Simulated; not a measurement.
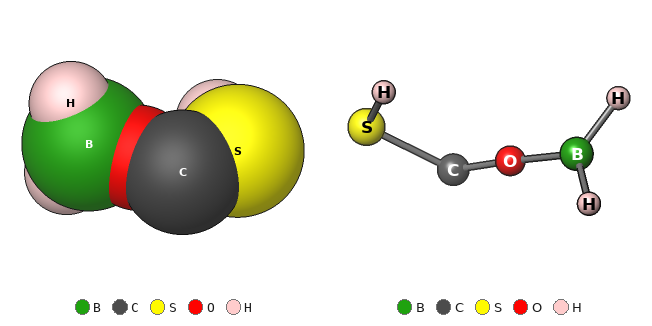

Two views of one molecule.

The geometry was computed by an optimisation with PBE-D4/def2-SVP. No frequency run is at hand to confirm it as a minimum.

What is the molecular formula?

CH₃BOS, 7 atoms: 1 carbon, 3 hydrogen, 1 boron, 1 oxygen and 1 sulfur.

How many bonds of each kind are drawn?

2 B–H, 1 C–S, 1 B–O, 1 S–H, 1 C–O. Sticks follow a distance rule.

Run time: the calculation behind this (7 atoms in its input) took 53 s of wall time on 2 threads of Arm Neoverse V2. The host was shared with other jobs. The program was a development build.
